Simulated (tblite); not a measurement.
Geometry relaxation of C₂H₄AsGe (part 1 of 2)

The run: geometry relaxation of C₂H₄AsGe, multiplicity 2, SMILES C#[C][GeH][AsH2]. Method and program: GFN2-xTB geometry optimisation, gas phase (tblite 0.8.0).

It belongs to a series of runs on one base structure; here: H removed from Ge.

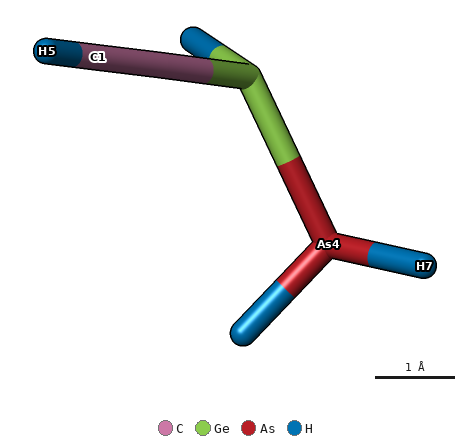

The input geometry (stick view, seen at a tilt; atoms are numbered from 1 in the order of the input). Sticks mark near contacts. Bond lengths as drawn: As–Ge 2.36 Å, As–H 1.54 to 1.56 Å, C–C 1.22 Å, C–Ge 1.88 Å, C–H 1.06 Å and Ge–H 1.54 Å.

Input file:
```
{"job": {"kind": "relax", "xc": "GFN2-xTB", "basis": "xTB"}, "charge": 0, "multiplicity": 2}
C      2.435000    -0.496900     0.207700
C      1.414800     0.063000    -0.170000
Ge    -0.156200     0.928600    -0.732400
As    -2.142200    -0.159700    -0.068700
H      3.318400    -0.987600     0.527800
H     -0.126700     2.419400    -0.338400
H     -2.568100    -1.367300    -0.922600
H     -2.166000    -0.390000     1.472000
```

The first line tells a small driver script what to run in tblite; the rest is the geometry in Å.

Run on 1 CPU thread, shared host.

Launch command:
```bash
OMP_NUM_THREADS=1 python <driver script> task.json out
```

The program's output:
```
step      E/eV     max force
  0    -284.38050    2.917
  1    -284.55338    4.810
  2    -285.08923    2.730
  3    -285.41997    1.194
  4    -285.48048    1.082
  5    -285.57605    0.822
  6    -285.61187    0.913
  7    -285.63361    0.539
  8    -285.64965    0.421
  9    -285.65998    0.507
 10    -285.67430    0.394
 11    -285.68103    0.220
 12    -285.68567    0.205
 13    -285.69124    0.301
 14    -285.69948    0.444
 15    -285.70929    0.422
 16    -285.71912    0.413
 17    -285.72668    0.330
 18    -285.73106    0.199
 19    -285.73334    0.141
 20    -285.73476    0.142
 21    -285.73632    0.140
 22    -285.73885    0.238
 23    -285.74211    0.302
 24    -285.74475    0.235
 25    -285.74610    0.115
 26    -285.74687    0.136
 27    -285.74819    0.203
 28    -285.75090    0.310
 29    -285.75545    0.370
 30    -285.75929    0.219
 31    -285.76051    0.103
 32    -285.76170    0.096
 33    -285.76258    0.124
 34    -285.76376    0.162
 35    -285.76529    0.154
 36    -285.76716    0.185
 37    -285.76911    0.213
 38    -285.77076    0.184
 39    -285.77160    0.078
 40    -285.77199    0.089
 41    -285.77249    0.178
 42    -285.77330    0.191
 43    -285.77455    0.158
 44    -285.77527    0.075
 45    -285.77572    0.094
 46    -285.77622    0.150
 47    -285.77695    0.174
 48    -285.77788    0.141
 49    -285.77884    0.102
 50    -285.77973    0.110
 51    -285.78058    0.127
 52    -285.78120    0.103
 53    -285.78144    0.038
 54    -285.78150    0.030
 55    -285.78156    0.031
 56    -285.78166    0.044
 57    -285.78185    0.071
 58    -285.78219    0.092
 59    -285.78257    0.078
 60    -285.78288    0.092
 61    -285.78311    0.067
 62    -285.78336    0.061
 63    -285.78381    0.093
 64    -285.78455    0.123
 65    -285.78542    0.188
 66    -285.78657    0.226
 67    -285.78794    0.184
 68    -285.78993    0.142
 69    -285.79246    0.173
 70    -285.78033    0.623
 71    -285.79533    0.144
 72    -285.79684    0.123
 73    -285.79684    0.482
 74    -285.80123    0.069
 75    -285.80391    0.091
 76    -285.80019    0.606
 77    -285.80816    0.101
 78    -285.81073    0.120
 79    -285.81080    0.559
 80    -285.81737    0.112
 81    -285.82052    0.120
 82    -285.82370    0.448
 83    -285.82973    0.102
 84    -285.83336    0.105
 85    -285.83465    0.421
 86    -285.84063    0.133
 87    -285.84330    0.138
 88    -285.83919    0.539
 89    -285.84678    0.125
 90    -285.84819    0.149
 91    -285.84935    0.301
 92    -285.85056    0.088
 93    -285.85118    0.067
 94    -285.85171    0.031
 95    -285.85180    0.035
 96    -285.85188    0.032
 97    -285.85203    0.063
 98    -285.85218    0.097
 99    -285.85243    0.084
100    -285.85278    0.057
101    -285.85311    0.048
102    -285.85340    0.076
103    -285.85366    0.096
104    -285.85388    0.063
105    -285.85414    0.034
106    -285.85428    0.042
107    -285.85442    0.046
108    -285.85448    0.034
109    -285.85452    0.013
110    -285.85453    0.010
```

Trajectory as extended XYZ (Å, eV, eV/Å), 56 of the 111 frames kept, from step=0 to step=110:
```
8
Properties=species:S:1:pos:R:3:forces:R:3 step=0 energy=-284.38050
C     2.4350   -0.4969    0.2077   -1.0660   0.5590  -0.4290
C     1.4148    0.0630   -0.1700    2.0350  -0.6040   1.2840
Ge   -0.1562    0.9286   -0.7324    0.0080  -0.5650  -1.7940
As   -2.1422   -0.1597   -0.0687   -2.2240   1.8810   0.1620
H     3.3184   -0.9876    0.5278   -0.1960   0.0540  -0.1230
H    -0.1267    2.4194   -0.3384    0.0160   0.0090   0.5990
H    -2.5681   -1.3673   -0.9226    0.9740  -0.2830   0.8300
H    -2.1660   -0.3900    1.4720    0.4530  -1.0500  -0.5290
8
Properties=species:S:1:pos:R:3:forces:R:3 step=2 energy=-285.08923
C     2.4442   -0.5038    0.2088    1.3030  -0.7650   0.4100
C     1.4609    0.0668   -0.1223   -2.2390   1.5060  -0.4130
Ge   -0.1515    0.8951   -0.8323    0.2920  -0.2950  -0.7310
As   -2.2685   -0.0539   -0.0598   -1.2950   0.7410   0.0400
H     3.3020   -0.9816    0.5190    0.8540  -0.5060   0.2930
H    -0.1257    2.4185   -0.3046    0.0360  -0.3570   0.2450
H    -2.5123   -1.3819   -0.8742    0.7000   0.2990   0.8580
H    -2.1400   -0.4498    1.4408    0.3500  -0.6230  -0.7020
8
Properties=species:S:1:pos:R:3:forces:R:3 step=4 energy=-285.48048
C     2.4543   -0.5119    0.2083   -0.3460   0.2450  -0.0980
C     1.4545    0.1046   -0.0827   -0.0910  -0.0220   0.0450
Ge   -0.1399    0.8585   -0.9425   -0.1000   0.1680   0.2360
As   -2.4240    0.0550   -0.0493   -0.0100  -0.5970   0.0320
H     3.3278   -0.9999    0.5255    0.1540  -0.0940   0.0720
H    -0.1227    2.3991   -0.2682    0.0690  -0.5220  -0.1320
H    -2.4367   -1.3731   -0.7934    0.2160   0.8160   0.6770
H    -2.1042   -0.5229    1.3777    0.1100   0.0070  -0.8330
8
Properties=species:S:1:pos:R:3:forces:R:3 step=6 energy=-285.61187
C     2.4434   -0.5019    0.2062    0.0310   0.0320   0.0980
C     1.4349    0.1192   -0.0706    0.4640  -0.3930   0.1470
Ge   -0.1460    0.8601   -0.9555   -0.2620   0.0010   0.2770
As   -2.4727    0.0429   -0.0443    0.1570   0.2680  -0.1060
H     3.3416   -1.0094    0.5311   -0.7590   0.4390  -0.2550
H    -0.1156    2.3480   -0.2681    0.0620  -0.2840  -0.0760
H    -2.3943   -1.3035   -0.7115    0.1090  -0.0020   0.0960
H    -2.0822   -0.5461    1.2880    0.2000  -0.0600  -0.1810
8
Properties=species:S:1:pos:R:3:forces:R:3 step=8 energy=-285.64965
C     2.4425   -0.4983    0.2105   -0.0530   0.0250   0.0110
C     1.4372    0.1117   -0.0645   -0.3900   0.0950  -0.1270
Ge   -0.1599    0.8578   -0.9431   -0.1070  -0.1980   0.2430
As   -2.4793    0.0573   -0.0483    0.1640   0.3330  -0.0670
H     3.3169   -0.9952    0.5235    0.0520  -0.0060   0.0380
H    -0.1099    2.3176   -0.2715    0.0530  -0.0950   0.0050
H    -2.3750   -1.2853   -0.6836    0.0650  -0.1570  -0.1200
H    -2.0634   -0.5564    1.2525    0.2160   0.0030   0.0160
8
Properties=species:S:1:pos:R:3:forces:R:3 step=10 energy=-285.67430
C     2.4301   -0.4892    0.2125   -0.2140   0.0800  -0.0620
C     1.4185    0.1038   -0.0702   -0.3730   0.0870  -0.0190
Ge   -0.1811    0.8445   -0.9056   -0.0620  -0.2060  -0.0780
As   -2.4546    0.0806   -0.0577    0.0340   0.0120   0.0240
H     3.2983   -0.9820    0.5196    0.3400  -0.1480   0.1320
H    -0.1020    2.2912   -0.2769    0.0310   0.0620   0.0870
H    -2.3641   -1.2839   -0.6813    0.0480   0.0440  -0.1080
H    -2.0361   -0.5555    1.2349    0.1960   0.0700   0.0250
8
Properties=species:S:1:pos:R:3:forces:R:3 step=12 energy=-285.68567
C     2.4171   -0.4829    0.2122   -0.0410  -0.0320   0.0140
C     1.3969    0.1008   -0.0699   -0.0090  -0.1390   0.1280
Ge   -0.1956    0.8285   -0.8955   -0.0610  -0.0140  -0.1890
As   -2.4459    0.0935   -0.0600   -0.0350  -0.1610   0.0810
H     3.2980   -0.9782    0.5213   -0.0510   0.0840  -0.0070
H    -0.0965    2.2794   -0.2745    0.0020   0.0350   0.0530
H    -2.3537   -1.2786   -0.6823    0.0210   0.1220  -0.1040
H    -2.0113   -0.5532    1.2242    0.1740   0.1050   0.0230
8
Properties=species:S:1:pos:R:3:forces:R:3 step=14 energy=-285.69948
C     2.4001   -0.4807    0.2136    0.1030  -0.1140   0.0860
C     1.3660    0.0874   -0.0573    0.1750  -0.2680   0.1240
Ge   -0.2157    0.8085   -0.9072    0.0550   0.2300  -0.0810
As   -2.4449    0.0949   -0.0536   -0.0930  -0.0980   0.0790
H     3.2971   -0.9680    0.5241   -0.3550   0.2460  -0.1050
H    -0.0905    2.2703   -0.2653   -0.0390  -0.0890  -0.0510
H    -2.3385   -1.2613   -0.6935   -0.0100   0.0300  -0.0980
H    -1.9645   -0.5417    1.2146    0.1640   0.0630   0.0460
8
Properties=species:S:1:pos:R:3:forces:R:3 step=16 energy=-285.71912
C     2.3741   -0.4826    0.2201    0.0070  -0.0550   0.0590
C     1.3180    0.0502   -0.0332    0.0220  -0.1640  -0.0490
Ge   -0.2416    0.7920   -0.9271    0.2350   0.3230   0.1030
As   -2.4458    0.0898   -0.0379   -0.1150   0.0450   0.0630
H     3.2811   -0.9397    0.5253   -0.1760   0.1210  -0.0260
H    -0.0837    2.2504   -0.2549   -0.0600  -0.1300  -0.1230
H    -2.3166   -1.2338   -0.7220   -0.0380  -0.1160  -0.0360
H    -1.8764   -0.5169    1.2052    0.1250  -0.0240   0.0090
8
Properties=species:S:1:pos:R:3:forces:R:3 step=18 energy=-285.73106
C     2.3554   -0.4851    0.2267   -0.1050   0.0100   0.0000
C     1.2869    0.0186   -0.0238   -0.1550   0.0160  -0.1240
Ge   -0.2451    0.8004   -0.9289    0.1140   0.1070   0.0500
As   -2.4477    0.0863   -0.0254   -0.0200   0.0580   0.0150
H     3.2645   -0.9171    0.5261    0.1440  -0.0670   0.0910
H    -0.0824    2.2309   -0.2566   -0.0080   0.0420  -0.0300
H    -2.3069   -1.2228   -0.7415   -0.0440  -0.1040   0.0440
H    -1.8156   -0.5018    1.1989    0.0740  -0.0620  -0.0460
8
Properties=species:S:1:pos:R:3:forces:R:3 step=20 energy=-285.73476
C     2.3475   -0.4861    0.2292   -0.0130  -0.0250   0.0240
C     1.2764    0.0101   -0.0278   -0.0170  -0.0020  -0.0510
Ge   -0.2399    0.8103   -0.9264   -0.0560  -0.0040  -0.0540
As   -2.4490    0.0880   -0.0221    0.0610  -0.0200  -0.0170
H     3.2633   -0.9132    0.5297   -0.0010  -0.0150   0.0470
H    -0.0827    2.2287   -0.2592    0.0270   0.1340   0.0370
H    -2.3079   -1.2261   -0.7421   -0.0500  -0.0240   0.0750
H    -1.7987   -0.5024    1.1943    0.0480  -0.0450  -0.0610
8
Properties=species:S:1:pos:R:3:forces:R:3 step=22 energy=-285.73885
C     2.3377   -0.4894    0.2339    0.0630  -0.0420   0.0390
C     1.2660    0.0015   -0.0374    0.1770  -0.0530   0.0320
Ge   -0.2388    0.8213   -0.9300   -0.1250  -0.0080  -0.0920
As   -2.4454    0.0886   -0.0203    0.0840  -0.0690  -0.0160
H     3.2623   -0.9115    0.5384   -0.2270   0.0690  -0.0200
H    -0.0804    2.2409   -0.2583    0.0350   0.0960   0.0420
H    -2.3145   -1.2332   -0.7341   -0.0440   0.0270   0.0570
H    -1.7779   -0.5089    1.1833    0.0370  -0.0200  -0.0420
8
Properties=species:S:1:pos:R:3:forces:R:3 step=24 energy=-285.74475
C     2.3191   -0.4967    0.2444    0.0410   0.0000  -0.0020
C     1.2483   -0.0184   -0.0521    0.1540   0.0250   0.0250
Ge   -0.2460    0.8385   -0.9417   -0.0350  -0.0040  -0.0530
As   -2.4330    0.0850   -0.0160    0.0370  -0.0480   0.0290
H     3.2481   -0.9035    0.5548   -0.2320   0.0350  -0.0090
H    -0.0734    2.2643   -0.2536    0.0220  -0.0270   0.0140
H    -2.3263   -1.2412   -0.7201   -0.0180   0.0240  -0.0110
H    -1.7278   -0.5186    1.1597    0.0310  -0.0040   0.0080
8
Properties=species:S:1:pos:R:3:forces:R:3 step=26 energy=-285.74687
C     2.3125   -0.4981    0.2471   -0.0300   0.0330  -0.0340
C     1.2441   -0.0228   -0.0559   -0.0360   0.1210  -0.0500
Ge   -0.2507    0.8422   -0.9479    0.0430   0.0010  -0.0120
As   -2.4267    0.0815   -0.0123   -0.0010  -0.0020   0.0450
H     3.2347   -0.9000    0.5612   -0.0140  -0.0650   0.0630
H    -0.0695    2.2687   -0.2510    0.0080  -0.0640  -0.0060
H    -2.3298   -1.2413   -0.7178   -0.0050  -0.0080  -0.0320
H    -1.7056   -0.5207    1.1521    0.0340  -0.0160   0.0270
8
Properties=species:S:1:pos:R:3:forces:R:3 step=28 energy=-285.75090
C     2.2986   -0.4958    0.2469   -0.0980   0.0540  -0.0440
C     1.2384   -0.0140   -0.0672   -0.1840   0.1610  -0.1120
Ge   -0.2546    0.8480   -0.9616    0.0430   0.0330   0.0110
As   -2.4162    0.0746    0.0003   -0.0160   0.0450   0.0330
H     3.2045   -0.9016    0.5793    0.2270  -0.1630   0.1340
H    -0.0616    2.2660   -0.2473   -0.0150  -0.0610  -0.0310
H    -2.3357   -1.2410   -0.7180    0.0100  -0.0250  -0.0290
H    -1.6644   -0.5268    1.1430    0.0330  -0.0430   0.0380
8
Properties=species:S:1:pos:R:3:forces:R:3 step=30 energy=-285.75929
C     2.2584   -0.4888    0.2459   -0.0890   0.0300   0.0180
C     1.2277    0.0242   -0.1152   -0.0070  -0.0030  -0.0530
Ge   -0.2596    0.8786   -1.0011   -0.0800   0.0860   0.0030
As   -2.3850    0.0573    0.0354    0.0140   0.0600   0.0100
H     3.1282   -0.9209    0.6423    0.1720  -0.1150   0.0730
H    -0.0410    2.2674   -0.2407   -0.0730  -0.0220  -0.0690
H    -2.3615   -1.2506   -0.7076    0.0500   0.0230  -0.0180
H    -1.5580   -0.5577    1.1165    0.0120  -0.0600   0.0370
8
Properties=species:S:1:pos:R:3:forces:R:3 step=32 energy=-285.76170
C     2.2524   -0.4885    0.2486    0.0450  -0.0370   0.0760
C     1.2306    0.0318   -0.1291    0.0450  -0.0290  -0.0210
Ge   -0.2623    0.8914   -1.0062   -0.0540   0.0010  -0.0150
As   -2.3788    0.0579    0.0403    0.0310   0.0020   0.0270
H     3.1213   -0.9302    0.6553   -0.0500  -0.0010  -0.0300
H    -0.0421    2.2705   -0.2441   -0.0680   0.0280  -0.0380
H    -2.3658   -1.2539   -0.7019    0.0500   0.0660  -0.0240
H    -1.5462   -0.5696    1.1127    0.0000  -0.0300   0.0260
8
Properties=species:S:1:pos:R:3:forces:R:3 step=34 energy=-285.76376
C     2.2524   -0.4896    0.2549    0.0300  -0.0310   0.0420
C     1.2343    0.0320   -0.1340    0.0600  -0.0260  -0.0110
Ge   -0.2691    0.8945   -1.0074    0.0510  -0.0800   0.0090
As   -2.3752    0.0600    0.0441    0.0250  -0.0310   0.0500
H     3.1243   -0.9368    0.6567   -0.1440   0.0500  -0.0560
H    -0.0516    2.2709   -0.2508   -0.0510   0.0650  -0.0150
H    -2.3594   -1.2471   -0.7073    0.0430   0.0690  -0.0090
H    -1.5466   -0.5745    1.1194   -0.0140  -0.0150  -0.0100
8
Properties=species:S:1:pos:R:3:forces:R:3 step=36 energy=-285.76716
C     2.2410   -0.4904    0.2675   -0.1270   0.0420  -0.0790
C     1.2407    0.0415   -0.1548    0.0680  -0.0420   0.0240
Ge   -0.2796    0.8986   -1.0195    0.1450  -0.0960   0.0620
As   -2.3591    0.0575    0.0648    0.0170  -0.0260   0.0580
H     3.1013   -0.9514    0.6722   -0.0740   0.0310  -0.0080
H    -0.0680    2.2747   -0.2624   -0.0310   0.0780  -0.0210
H    -2.3486   -1.2295   -0.7173    0.0280   0.0310   0.0140
H    -1.5186   -0.5917    1.1248   -0.0250  -0.0180  -0.0500
8
Properties=species:S:1:pos:R:3:forces:R:3 step=38 energy=-285.77076
C     2.2154   -0.4906    0.2779   -0.1320   0.0430  -0.1210
C     1.2439    0.0551   -0.1879    0.0140  -0.0200   0.0650
Ge   -0.2823    0.9061   -1.0343    0.0540  -0.0070   0.0470
As   -2.3337    0.0512    0.0952    0.0270   0.0040   0.0300
H     3.0537   -0.9658    0.7016    0.0510  -0.0250   0.0500
H    -0.0805    2.2876   -0.2740   -0.0080   0.0410  -0.0450
H    -2.3431   -1.2137   -0.7179    0.0130  -0.0070   0.0100
H    -1.4644   -0.6204    1.1149   -0.0190  -0.0300  -0.0350
8
Properties=species:S:1:pos:R:3:forces:R:3 step=40 energy=-285.77199
C     2.1990   -0.4921    0.2798    0.0070  -0.0290  -0.0500
C     1.2434    0.0618   -0.2064   -0.0010   0.0010   0.0890
Ge   -0.2810    0.9149   -1.0402   -0.0370   0.0320   0.0000
As   -2.3175    0.0481    0.1108    0.0270   0.0010   0.0100
H     3.0272   -0.9730    0.7215   -0.0030   0.0050   0.0090
H    -0.0844    2.3004   -0.2813    0.0060   0.0170  -0.0470
H    -2.3445   -1.2106   -0.7117    0.0070   0.0020  -0.0060
H    -1.4330   -0.6401    1.1030   -0.0060  -0.0290  -0.0040
8
Properties=species:S:1:pos:R:3:forces:R:3 step=42 energy=-285.77330
C     2.1905   -0.4981    0.2778    0.1560  -0.0960   0.0530
C     1.2396    0.0620   -0.2077   -0.0900   0.0780   0.0370
Ge   -0.2830    0.9211   -1.0407   -0.0330   0.0110  -0.0150
As   -2.3061    0.0484    0.1211    0.0060  -0.0200  -0.0050
H     3.0166   -0.9762    0.7317   -0.0660   0.0270  -0.0420
H    -0.0906    2.3130   -0.2933    0.0230   0.0080  -0.0350
H    -2.3403   -1.2054   -0.7096   -0.0070   0.0160  -0.0150
H    -1.4177   -0.6555    1.0963    0.0100  -0.0240   0.0230
8
Properties=species:S:1:pos:R:3:forces:R:3 step=44 energy=-285.77527
C     2.1878   -0.5084    0.2694    0.0160   0.0140   0.0550
C     1.2337    0.0690   -0.1925   -0.0130   0.0380   0.0230
Ge   -0.2874    0.9236   -1.0406    0.0260  -0.0230   0.0130
As   -2.2947    0.0472    0.1341   -0.0310  -0.0210  -0.0290
H     3.0079   -0.9808    0.7381   -0.0390  -0.0030  -0.0640
H    -0.0987    2.3252   -0.3145    0.0340   0.0170  -0.0260
H    -2.3300   -1.1934   -0.7162   -0.0250   0.0100  -0.0060
H    -1.4095   -0.6731    1.0975    0.0320  -0.0300   0.0330
8
Properties=species:S:1:pos:R:3:forces:R:3 step=46 energy=-285.77622
C     2.1881   -0.5097    0.2661   -0.1170   0.0930   0.0150
C     1.2342    0.0797   -0.1831    0.0590  -0.0240   0.0370
Ge   -0.2857    0.9216   -1.0400    0.0050   0.0020   0.0190
As   -2.2920    0.0440    0.1384   -0.0140  -0.0060  -0.0120
H     3.0015   -0.9855    0.7370    0.0460  -0.0460  -0.0290
H    -0.0990    2.3296   -0.3251    0.0280   0.0160  -0.0310
H    -2.3285   -1.1886   -0.7215   -0.0230  -0.0100   0.0010
H    -1.4095   -0.6816    1.1037    0.0170  -0.0250   0.0010
8
Properties=species:S:1:pos:R:3:forces:R:3 step=48 energy=-285.77788
C     2.1822   -0.5087    0.2696   -0.1130   0.0840   0.0140
C     1.2387    0.1000   -0.1750    0.0510  -0.0360   0.0370
Ge   -0.2820    0.9251   -1.0375   -0.0320   0.0260  -0.0040
As   -2.2819    0.0367    0.1468    0.0220   0.0080   0.0610
H     2.9869   -1.0007    0.7360    0.0880  -0.0570  -0.0050
H    -0.0988    2.3480   -0.3499    0.0160   0.0000  -0.0270
H    -2.3324   -1.1839   -0.7258   -0.0090  -0.0330  -0.0090
H    -1.4036   -0.7071    1.1112   -0.0210   0.0080  -0.0650
8
Properties=species:S:1:pos:R:3:forces:R:3 step=50 energy=-285.77973
C     2.1699   -0.5071    0.2819    0.0460  -0.0230   0.0540
C     1.2377    0.1157   -0.1642   -0.0430   0.0330   0.0000
Ge   -0.2827    0.9342   -1.0338   -0.0160  -0.0040  -0.0220
As   -2.2680    0.0295    0.1604    0.0270   0.0000   0.1070
H     2.9746   -1.0181    0.7326    0.0180  -0.0040  -0.0180
H    -0.0972    2.3735   -0.3830    0.0080  -0.0130  -0.0060
H    -2.3367   -1.1789   -0.7273   -0.0030  -0.0260  -0.0230
H    -1.3886   -0.7394    1.1088   -0.0370   0.0370  -0.0920
8
Properties=species:S:1:pos:R:3:forces:R:3 step=52 energy=-285.78120
C     2.1568   -0.5056    0.2941    0.0840  -0.0490   0.0340
C     1.2269    0.1207   -0.1524   -0.0350   0.0400  -0.0120
Ge   -0.2885    0.9391   -1.0339    0.0110  -0.0310  -0.0040
As   -2.2588    0.0255    0.1773   -0.0020  -0.0050   0.0410
H     2.9663   -1.0253    0.7296   -0.0340   0.0300  -0.0150
H    -0.0921    2.3851   -0.4040    0.0000  -0.0060   0.0040
H    -2.3365   -1.1730   -0.7271   -0.0180   0.0060  -0.0160
H    -1.3650   -0.7571    1.0919   -0.0040   0.0140  -0.0320
8
Properties=species:S:1:pos:R:3:forces:R:3 step=54 energy=-285.78150
C     2.1537   -0.5047    0.2957    0.0060   0.0000  -0.0040
C     1.2232    0.1230   -0.1492    0.0210  -0.0040   0.0040
Ge   -0.2902    0.9371   -1.0354   -0.0010  -0.0100   0.0080
As   -2.2579    0.0243    0.1835   -0.0080   0.0020  -0.0020
H     2.9618   -1.0249    0.7299    0.0040   0.0090   0.0070
H    -0.0895    2.3833   -0.4062   -0.0060  -0.0030  -0.0040
H    -2.3362   -1.1701   -0.7278   -0.0270   0.0120  -0.0060
H    -1.3559   -0.7585    1.0849    0.0120  -0.0060  -0.0030
```

The GFN2-xTB geometry optimisation behind this (8 atoms in its input) took 0.35 s (wall time) on one thread of Arm Neoverse V2, with a peak memory of 0.18 GiB. The machine was shared with other jobs.
